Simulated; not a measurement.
## CH$_{4}$AlNO: single-point calculation

- system: CH$_{4}$AlNO, SMILES [AlH].C=NO
- method: r2SCAN50/aug-cc-pVDZ, RKS, dispersion D3(BJ)-ATM

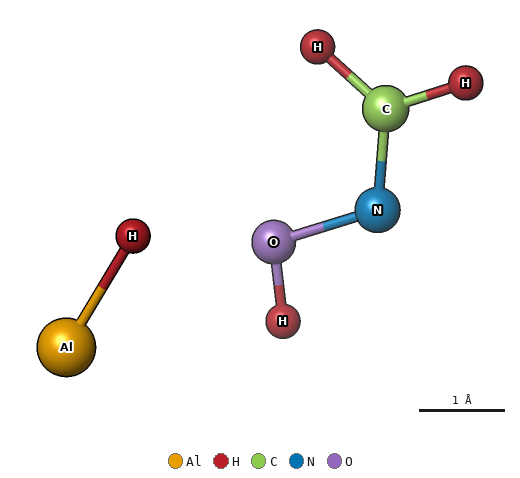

*The structure as given in the input (ball-and-stick view, seen at a tilt). Sticks mark near contacts.*

Bond lengths as drawn: Al–H 1.61 Å, C–H 1.08 to 1.09 Å, C–N 1.26 Å, H–O 0.97 Å and N–O 1.39 Å.

### Input file
```yaml
crystal:
  periodic: [false, false, false]
  atoms:
    - symbol: Al
      position_ang: [0.000000, 0.000000, -0.806740]
    - symbol: H
      position_ang: [0.000000, 0.000000, 0.806740]
    - symbol: C
      position_ang: [3.418430, 0.428480, 2.807030]
    - symbol: N
      position_ang: [3.760660, 0.018020, 1.670400]
    - symbol: O
      position_ang: [3.389680, 0.816410, 0.597540]
    - symbol: H
      position_ang: [3.702810, -0.183710, 3.644610]
    - symbol: H
      position_ang: [2.864990, 1.346260, 2.985460]
    - symbol: H
      position_ang: [3.731660, 0.354150, -0.181540]
basis:
  gaussian: {orbitals: aug-cc-pVDZ}
hamiltonian: {xc: {name: r2SCAN50}, dispersion: d3bjatm}
```

Machine: 1 thread of Intel Xeon @ 2.70GHz, 189 GiB of memory available, shared host.

Run as:
```bash
dft run in.yaml --threads 1 --pin off --max-ram 2610MiB --events-out events.jsonl --progress --plain --runs-dir runs
```

### Output
```
Functional definition: r2SCAN50
  name "r2SCAN50"
  parameter a = 0.5
  parameter k0 = 0.174
  parameter k1 = 0.065
  parameter a1 = 4.9479
  exchange = (1 - a)*r2scan_x(k0 = k0, k1 = k1, a1 = a1) + a*exact_x
  correlation = r2scan_c
1345 factors; their error is unknown
mean field evaluation 1: about -11225.2623 eV, gradient 3.4e1 eV
mean field evaluation 2: about -11226.6897 eV, gradient 2.6e1 eV
mean field evaluation 4: about -11227.9751 eV, gradient 1.6e0 eV
mean field evaluation 8: about -11227.9824 eV, gradient 1.2e-1 eV
mean field evaluation 16: about -11228.1290 eV, gradient 9.3e-5 eV
mean field -11228.12903379 eV, -412.6261312927 hartree, gradient 2.0e-5 eV, S^2 0.000000; 0 other end points of the search recorded, 0 dependent functions left out
reference -11228.12904807 eV, -412.6261318174 hartree; 19, 19 occupied and 113, 113 virtual orbitals, 1345 factors
Total energy: -11228.17502776 eV, -412.6278215399 hartree
```

### Key numbers

```tsv
quantity	value
outcome	converged
total energy	−412.627822 hartree
SCF energy	−412.626132 hartree
dispersion energy	−0.001690 hartree
basis functions	132
SCF solution under orbital rotations	stable
wall time	5.7 s
peak memory	0.25 GiB
```
